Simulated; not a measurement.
# Simulated STM of Cu(221), part 2 of 3

Wanted: filled- and empty-state images of Cu(221).

Plane-wave DFT, PBE, built-in PAW (the session's first sound run).

So far, work function, upper face (eV): step 2 (relaxation) 4.56.

## 3. Images and spectra

This step: plane-wave DFT, PBE, built-in PAW; Tersoff-Hamann images.

In the Tersoff-Hamann model the current follows the density of the states between the Fermi level and the bias, at the tip's place. That density is a faint tail, so the mesh is dense, empty bands are added and converged tightly, and narrow windows give the spectrum.

The input, input.yaml:

```yaml
crystal:
  lattice:
    - [2.55265548, 0.0, 0.0]
    - [0.0, 7.65796644, 0.0]
    - [0.0, 0.0, 25.4233333333]
  atoms:
    - { symbol: Cu, position: [0.5, 0.83333333, 0.3343385342] }
    - { symbol: Cu, position: [0.0, 0.11111111, 0.3580044578] }
    - { symbol: Cu, position: [0.5, 0.38888889, 0.3816703815] }
    - { symbol: Cu, position: [0.0, 0.66666667, 0.4053363052] }
    - { symbol: Cu, position: [0.5, 0.94444444, 0.4290022289] }
    - { symbol: Cu, position: [0.0, 0.2241267701, 0.4527255627] }
    - { symbol: Cu, position: [0.5, 0.5027750414, 0.476963823] }
    - { symbol: Cu, position: [0.0, 0.7823292264, 0.5006169395] }
    - { symbol: Cu, position: [0.5, 0.0594532645, 0.5244060573] }
    - { symbol: Cu, position: [0.0, 0.3367368226, 0.5484662532] }
    - { symbol: Cu, position: [0.5, 0.6177858289, 0.5711575772] }
    - { symbol: Cu, position: [0.0, 0.9004486625, 0.5972344735] }
    - { symbol: Cu, position: [0.5, 0.1733174302, 0.6205324399] }
    - { symbol: Cu, position: [0.0, 0.4486548686, 0.6427735324] }
    - { symbol: Cu, position: [0.5, 0.7235098855, 0.662998851] }
kpoints:
  mp_grid: { grid: [24, 8, 1] }
hamiltonian:
  xc: pbe
scf:
  occupations: { method: fermi_dirac, width: 0.05 }
  convergence: { dr2_threshold: 1.0e-09 }
  n_extra_bands: 30
efield:
  axis: 3
  dipole_correction: true
  ramp_position: 0.97
  ramp_width: 0.06
output:
  band_densities:
    - { e_range: [-0.05, 0] }
    - { e_range: [-0.4, 0] }
    - { e_range: [-1.2, 0] }
    - { e_range: [0, 0.05] }
    - { e_range: [0, 0.4] }
    - { e_range: [0, 1.2] }
    - { e_range: [-2.0, -1.8] }
    - { e_range: [-1.8, -1.6] }
    - { e_range: [-1.6, -1.4] }
    - { e_range: [-1.4, -1.2] }
    - { e_range: [-1.2, -1.0] }
    - { e_range: [-1.0, -0.8] }
    - { e_range: [-0.8, -0.6] }
    - { e_range: [-0.6, -0.4] }
    - { e_range: [-0.4, -0.2] }
    - { e_range: [-0.2, 0.0] }
    - { e_range: [0.0, 0.2] }
    - { e_range: [0.2, 0.4] }
    - { e_range: [0.4, 0.6] }
    - { e_range: [0.6, 0.8] }
    - { e_range: [0.8, 1.0] }
    - { e_range: [1.0, 1.2] }
    - { e_range: [1.2, 1.4] }
    - { e_range: [1.4, 1.6] }
    - { e_range: [1.6, 1.8] }
    - { e_range: [1.8, 2.0] }
  band_residual_tolerance: 0.0001
  dos: { projected: true, e_range: [-5, 4] }
  write_potential: true
  write_density: true
  volumetric_format: npy
```

Started as:

```console
$ dft run input.yaml --threads 4 --pin off --max-ram 6144MiB --backend cpu --events-out ev --progress --plain --runs-dir out
```

Numbers of over 12 decimals in the logs are rounded to 6 here.

Output:

```text
[...]
Crystal: 15 atoms, lattice volume = 496.979 Å³
Basis set: ecut = 420 eV, 9785 PW (Γ)
Bands: 173, of which v1, the nominal top of the filled ones, is band 143 counted from 1 (142 counted from 0)
Symmetry: 2 space group operations
[...]
k-points: 65 of 192 (time reversal used)
[...]
SCF iter   1: F=—  HF=-99373.930916 eV  |F-HF|=—  |Δ(HF+E_count)|=         —  Δρ=1.42e-3  dr2=5.08e-2  ethr=1.77e-3  p=-0.003 e·Å  D=-1.11e-3 V/Å  ΔV_dip=0.03 eV  dr2_dipole=2.18e-3  V_vac-E_F(+/−)=4.51/4.49 eV  ⟨swp⟩=6.9  Hψ=45549  notcnv=0  defer=875
[...]
SCF iter  14: F=-99373.947396 eV  HF=-99373.947396 eV  |F-HF|=3.64e-10  |Δ(HF+E_count)|=   2.01e-9  Δρ=1.29e-7  dr2=6.08e-11  ethr=1.00e-12  p=-0.003 e·Å  D=-9.59e-4 V/Å  ΔV_dip=0.02 eV  dr2_dipole=3.04e-13  V_vac-E_F(+/−)=4.55/4.53 eV  ⟨swp⟩=4.4  Hψ=26051  notcnv=0
SCF 1 converged in 14 iterations: F = -99373.947396 eV  dr2 = 6.08e-11
[...]
WARN: The input density's exchange-correlation potential varies sharply where the density is thin. Do not read a vacuum level from v_tot or v_xc, or from such a field of the output density. On a cell that repeats whose density bears no net charge and no dipole along the vacuum's axis use v_es (v_loc + v_h of the components); under efield.dipole_correction with no amplitude use v_es + v_field, which holds any external [...]
SCF converged after 14 iterations
Free energy (F): -99373.947396 eV
[...]
Internal energy: -99373.905835 eV  (E = F + TS)
E sigma→0 (E₀):  -99373.926615 eV
Entropy (-TS):   -0.041561 eV (-2.771 meV/atom)
Fermi energy:    3.081749 eV
Dipole field:    D = -0.000959 V/Å  (p = -0.002633 e·Å, saw-weighted, corrected)
Work function:   Φ+ = 4.5505 eV   Φ− = 4.5261 eV
[...]
--- Band table (eV; the first three rows and the last of 65) ---
  k-point 0: bands = [... 139 lower, 1.6040, 1.6761, 1.7513, 1.7717, 1.9099, 2.2197, 3.0054, 3.6683, ... 26 higher]
  k-point 1: bands = [... 139 lower, 1.6140, 1.6530, 1.7482, 1.7663, 1.8963, 2.3516, 2.9821, 3.3084, ... 26 higher]
  k-point 2: bands = [... 139 lower, 1.6196, 1.6225, 1.7404, 1.7539, 1.9517, 2.5998, 2.7364, 3.2570, ... 26 higher]
  k-point 64: bands = [... 139 lower, 3.5925, 3.6674, 3.7109, 3.7644, 4.3231, 4.5862, 4.6969, 5.1946, ... 26 higher]
--- Band densities, each state counted as filled ---
  window                                       electrons  max residual (eV)  cut levels
  e_range: [-0.05, 0]                           0.208333             3.0e-6           0
  e_range: [-0.4, 0]                            2.218750             3.0e-6           0
  e_range: [-1.2, 0]                            6.729167             3.0e-6           0
  e_range: [0, 0.05]                            0.145833             2.4e-6           0
  e_range: [0, 0.4]                             1.718750             5.0e-5           0
  e_range: [0, 1.2]                             5.604167             5.0e-5           0
  e_range: [-2, -1.8]                          11.625000             1.4e-6           0
  e_range: [-1.8, -1.6]                        14.562500             1.5e-6           0
  e_range: [-1.6, -1.4]                        13.854167             1.7e-6           0
  e_range: [-1.4, -1.2]                         2.614583             1.6e-6           0
  e_range: [-1.2, -1]                           1.270833             1.6e-6           0
  e_range: [-1, -0.8]                           1.145833             1.7e-6           0
  e_range: [-0.8, -0.6]                         1.229167             1.9e-6           0
  e_range: [-0.6, -0.4]                         0.864583             1.8e-6           0
  e_range: [-0.4, -0.2]                         0.843750             1.8e-6           0
  e_range: [-0.2, 0]                            1.375000             3.0e-6           0
  e_range: [0, 0.2]                             0.770833             2.9e-5           0
  e_range: [0.2, 0.4]                           0.947917             5.0e-5           0
  e_range: [0.4, 0.6]                           0.875000             4.2e-5           0
  e_range: [0.6, 0.8]                           1.166667             3.8e-5           0
  e_range: [0.8, 1]                             0.843750             4.1e-5           0
  e_range: [1, 1.2]                             1.000000             4.4e-5           0
  e_range: [1.2, 1.4]                           1.052083             4.5e-5           0
  e_range: [1.4, 1.6]                           1.145833             3.6e-5           0
  e_range: [1.6, 1.8]                           0.614583             4.6e-5           0
  e_range: [1.8, 2]                             0.770833             4.3e-5           0
```

It took 5.4 min on 4 threads of Arm Neoverse V2, shared host; peak memory 4.3 GiB; 21 min of CPU time.

This step gave:

```yaml
energy_at_zero_smearing: -99373.9266 eV
work_function_upper_face: 4.550 eV
work_function_lower_face: 4.526 eV
dipole_along_the_normal: -0.002633 e·Å
decay_constant_at_minus_0p05_v: 1.074 Å⁻¹
decay_constant_at_minus_0p4_v: 1.145 Å⁻¹
decay_constant_at_minus_1p2_v: 1.186 Å⁻¹
decay_constant_at_plus_0p05_v: 1.135 Å⁻¹
decay_constant_at_plus_0p4_v: 1.094 Å⁻¹
decay_constant_at_plus_1p2_v: 1.048 Å⁻¹
step_between_the_vacuum_levels: 0.02437 eV
```

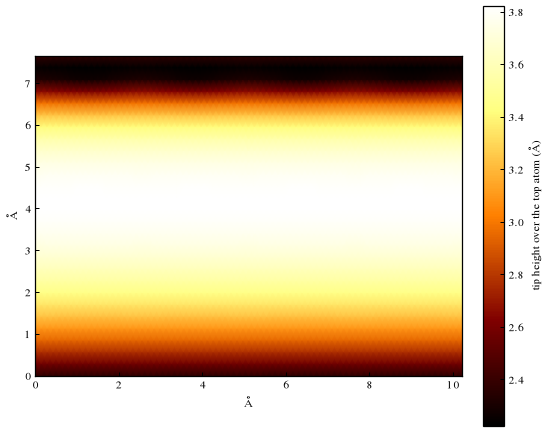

Tip height over the top atom over a1 and a2. Constant current at the density 1.552e-06 e/Å^3, sample bias +0.05 V. The cell is repeated, with its origin at the lower left corner.

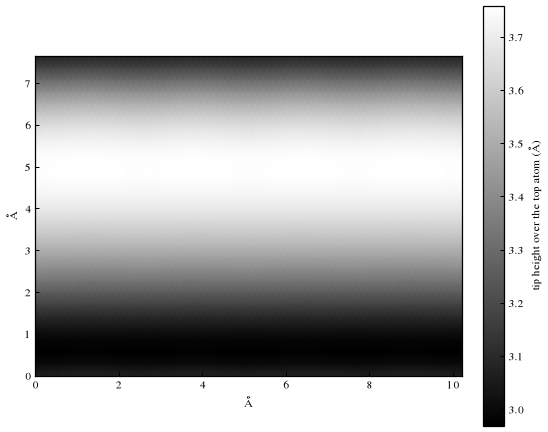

Tip height over the top atom over a1 and a2. Constant current at the density 3.191e-05 e/Å^3, sample bias +0.4 V. The cell is repeated, with its origin at the lower left corner.

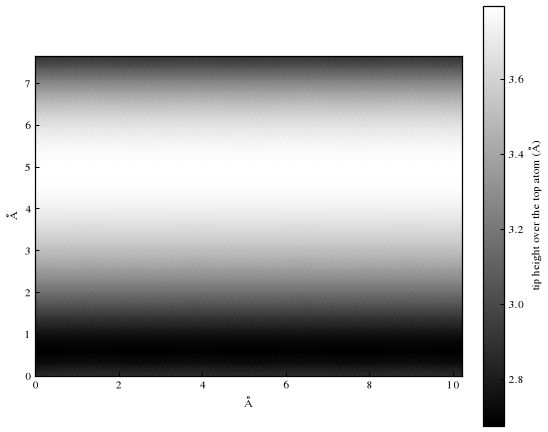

Tip height over the top atom over a1 and a2. Constant current at the density 5.146e-06 e/Å^3, sample bias -0.05 V. The cell is repeated, with its origin at the lower left corner.

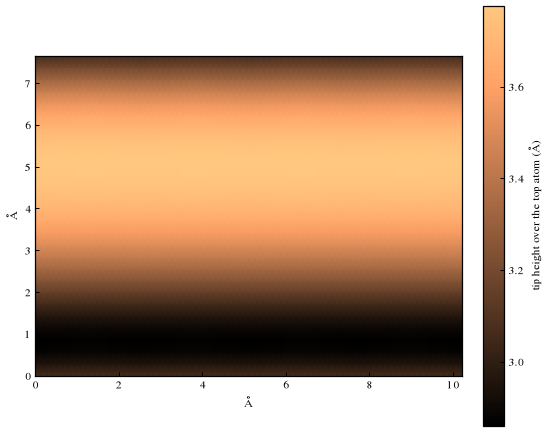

Tip height over the top atom over a1 and a2. Constant current at the density 2.136e-05 e/Å^3, sample bias -0.4 V. The cell is repeated, with its origin at the lower left corner.

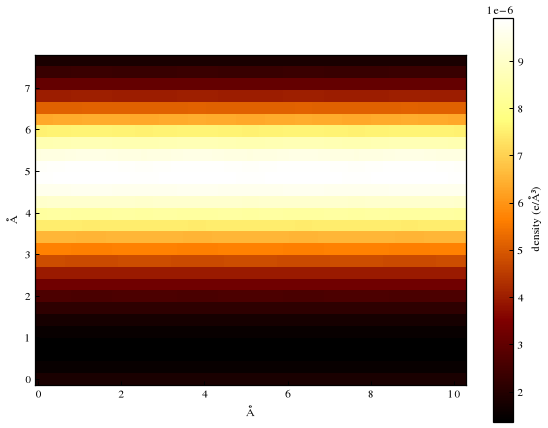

Density over a1 and a2. Constant height 3.5 Å over the top atom, sample bias -0.05 V. The cell is repeated, with its origin at the lower left corner.

Table of local density of states 4 A over the top atom by energy, zero at the Fermi level; values in e/(Å³ eV):

```csv
energy (eV),mean over the cell,over Cu (atom 15)
-1.90,5.4e-6,9.7e-6
-1.70,6.2e-6,1.3e-5
-1.50,5.9e-6,1.3e-5
-1.30,4.5e-6,8.6e-6
-1.10,7.3e-6,1.4e-5
-0.90,7.8e-6,1.5e-5
-0.70,1.0e-5,1.9e-5
-0.50,7.9e-6,1.5e-5
-0.30,7.6e-6,1.3e-5
-0.10,2.6e-5,4.6e-5
-0.03,3.5e-5,6.0e-5
0.03,1.0e-5,1.3e-5
0.10,2.3e-5,3.9e-5
0.30,3.0e-5,4.7e-5
0.50,2.0e-5,3.5e-5
0.70,4.7e-5,9.1e-5
0.90,4.8e-5,1.0e-4
1.10,7.0e-5,1.4e-4
1.30,6.0e-5,1.1e-4
1.50,5.2e-5,1.0e-4
1.70,5.2e-5,9.5e-5
1.90,3.8e-5,7.1e-5
```

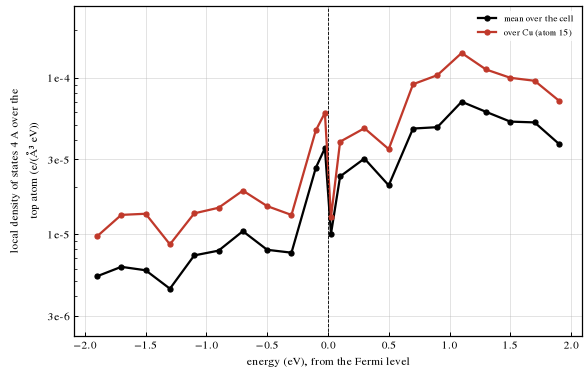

Local density of states 4 A over the top atom, plotted against energy.

States from -0.4 to 0 eV. The planar mean of the window's density by height over the top atom:

```csv
height over the top atom (Å),planar mean of the window's density (e/Å³)
1.50,0.00155
1.75,9.5e-4
2.00,5.7e-4
2.25,3.4e-4
2.50,2.0e-4
2.75,1.1e-4
3.00,6.6e-5
3.25,3.8e-5
3.50,2.1e-5
3.75,1.2e-5
4.00,6.8e-6
4.25,3.8e-6
4.50,2.2e-6
4.75,1.2e-6
5.00,6.8e-7
5.25,3.8e-7
5.50,2.1e-7
5.75,1.2e-7
6.00,6.7e-8
6.25,3.8e-8
6.50,2.1e-8
6.75,1.2e-8
7.00,7.0e-9
```

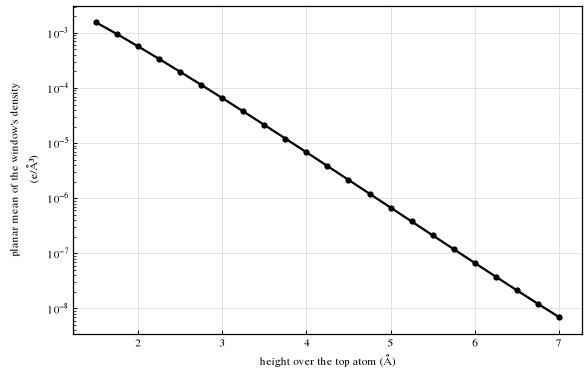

Planar mean of the window's density, plotted against height over the top atom.

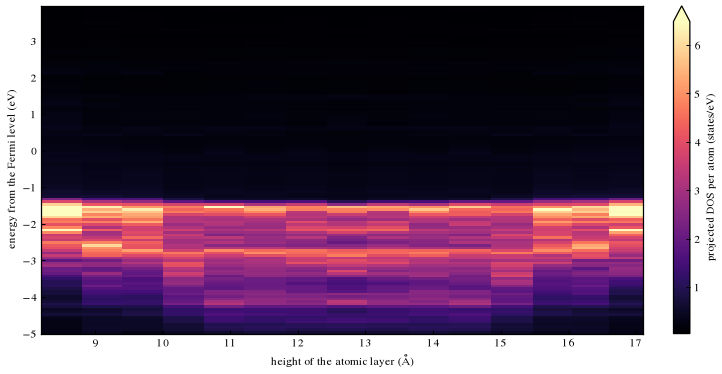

Projected DOS per atom over height of the atomic layer and energy from the Fermi level. Layers: Cu Cu Cu Cu Cu Cu Cu Cu Cu Cu Cu Cu Cu Cu Cu from below.

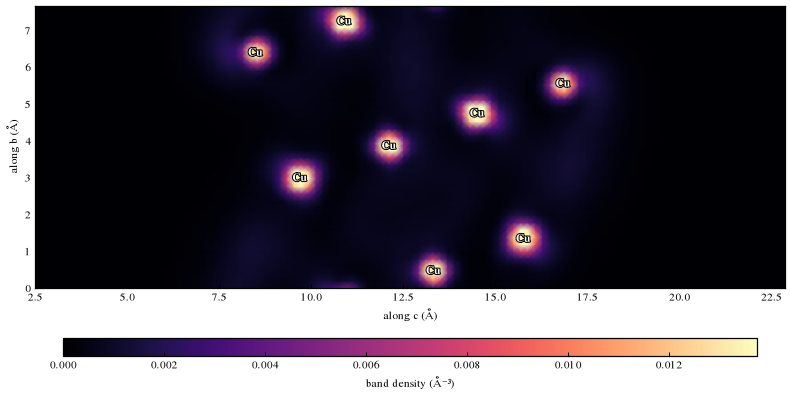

Band density in the cb plane at fractional x = 0.500, with atoms of Cu within 0.2 Å of it. The far vacuum is left out of the map.

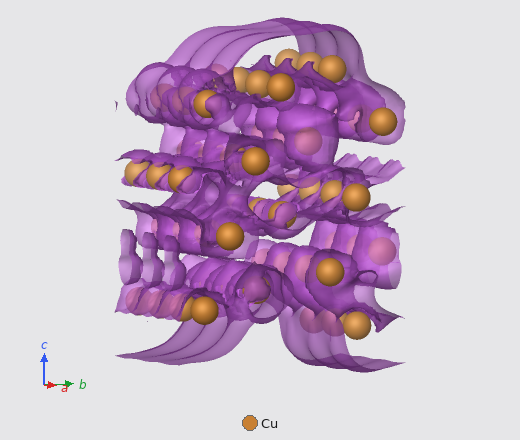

Surface of band density = 7.0e-4 Å⁻³, which holds about 70 % of the integral of its size. 3×1×1 cells are drawn.

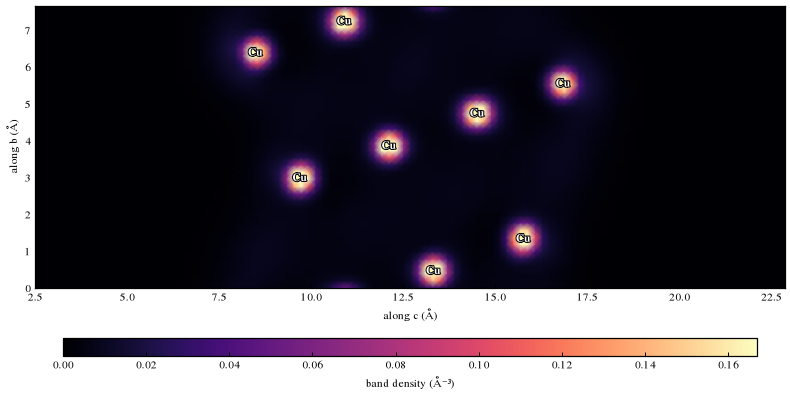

Band density in the cb plane at fractional x = 0.500, with atoms of Cu within 0.2 Å of it. The far vacuum is left out of the map.

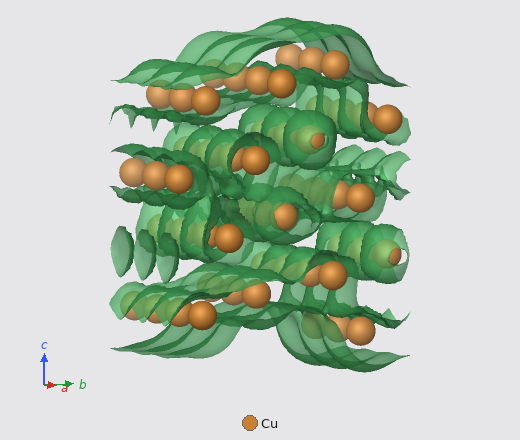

Surface of band density = 0.0069 Å⁻³, which holds about 70 % of the integral of its size. 3×1×1 cells are drawn.

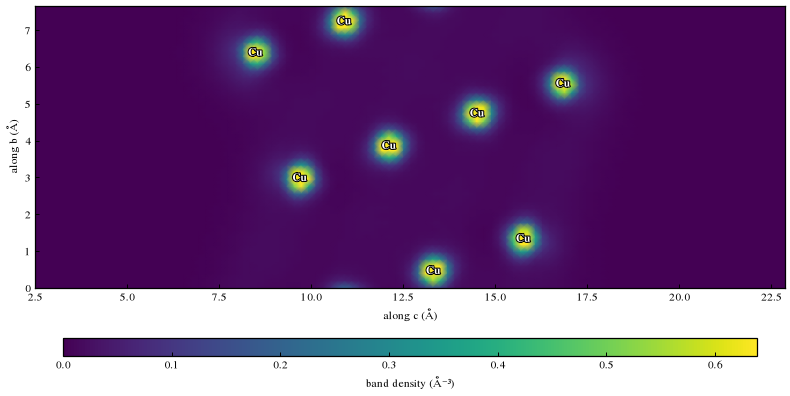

Band density in the cb plane at fractional x = 0.500, with atoms of Cu within 0.2 Å of it. The far vacuum is left out of the map.

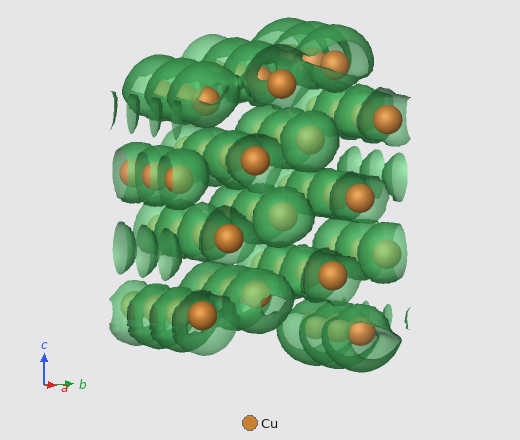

Surface of band density = 0.019 Å⁻³, which holds about 70 % of the integral of its size. 3×1×1 cells are drawn.

By hand: a state at energy E under a flat barrier decays with κ = 0.512 √(barrier in eV) Å⁻¹. For the window at +0.05 V the mean barrier is 4.55 − (+0.03) = 4.53 eV, so κ = 1.09 Å⁻¹ for states at the zone centre; the fit gives 1.13 Å⁻¹. It is larger, as for states with momentum along the surface, which decay faster.

Over the biases and setpoints the corrugation runs from 0.79 to 1.6 Å.

(Part 2 of 3 ends here.)

[Logs are printed without paths, hosts, clocks, repeated set-up lines and the standing remarks that a program may print on its own settings, such as how far it seeks lower states.]

[Hosts, paths, dates, database ids (printed as entryN), source tags and the programs' standing remarks are cut or masked in the printed files.]
